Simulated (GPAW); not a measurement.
# Eigenchannels: Al chain with one Zn atom in line

The transmission of an Al chain with one Zn atom in line is taken apart here into eigenchannels, independent ways through the junction (PBE in GPAW, DZP basis). They are numbered by size at each energy, so that one number can stand for different waves at different energies. The atoms stand where they were built, without relaxation. Both spins are treated alike.

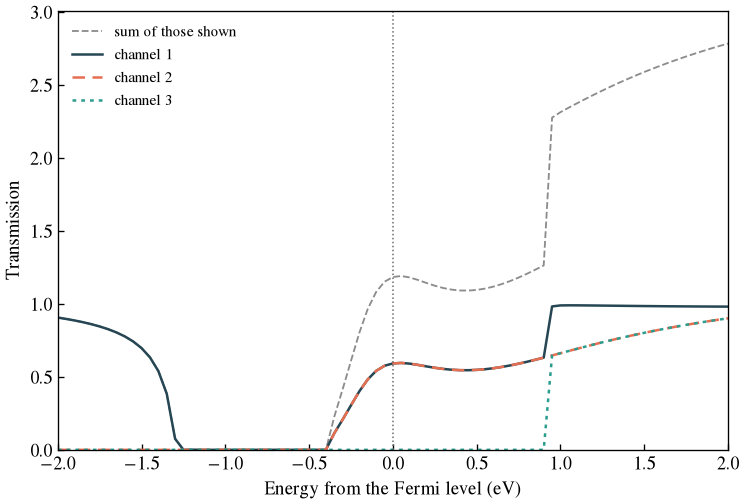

At the Fermi level channel 1, channel 2 and channel 3 pass 0.59, 0.59 and 0.00 of an electron wave for each spin. In this window channel 2 passes more than a tenth only from −0.35 eV on. The leads are straight, evenly spaced chains, which a free chain of such atoms needn't be.

Values given without a source come from calculations.

Run time: 48 s on 1 thread of Arm Neoverse V2, shared host (GPAW, transmission, PBE, LCAO, Al12Zn, 13 atoms, k-mesh 1×1×3, basis dzp, transverse mesh 1×1).
